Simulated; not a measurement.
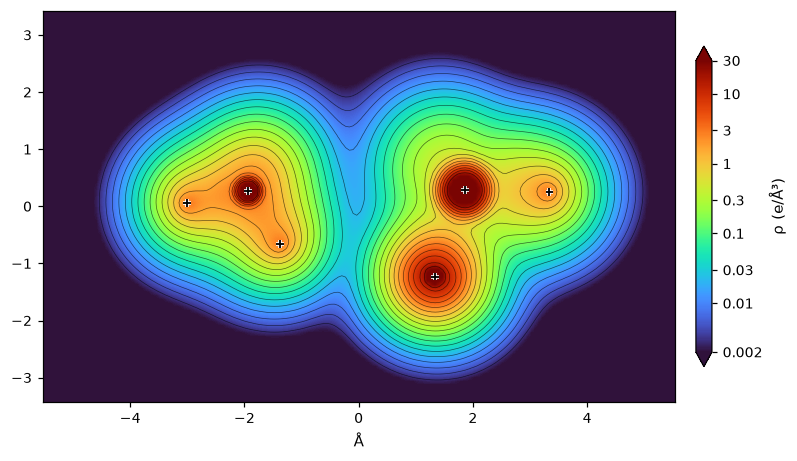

The total electron density on a plane through atoms (crosses mark nuclei in the plane).

These are results of an electronic-structure code, RKS PBE0-D4/def2-TZVPPD, not measurements.

Candidates:
A. C2H2···H5NSi (SMILES C#C.[SiH3]N)
B. CH4···FH3Si (SMILES C.[SiH3]F)
C. C2H7LiN (charge +1)

Which system is this?

Candidate B: CH4···FH3Si on the plane of atoms F7, Si6 and H8, which holds C, H, Si and F. C1···Si6 (3.80 Å): the density falls to about 0.02 e/Å³ on the way; a non-bonded, intermolecular contact. Si–F (1.60 Å): the density is about 1.2 e/Å³ at the midpoint.

Run times: 3 timed runs behind this (PBE0-D4/def2-TZVPPD) took 2.1 to 3.3 s of wall time each, on 4 threads of Arm Neoverse V1 or Arm Neoverse V2. Shared hosts; development build.
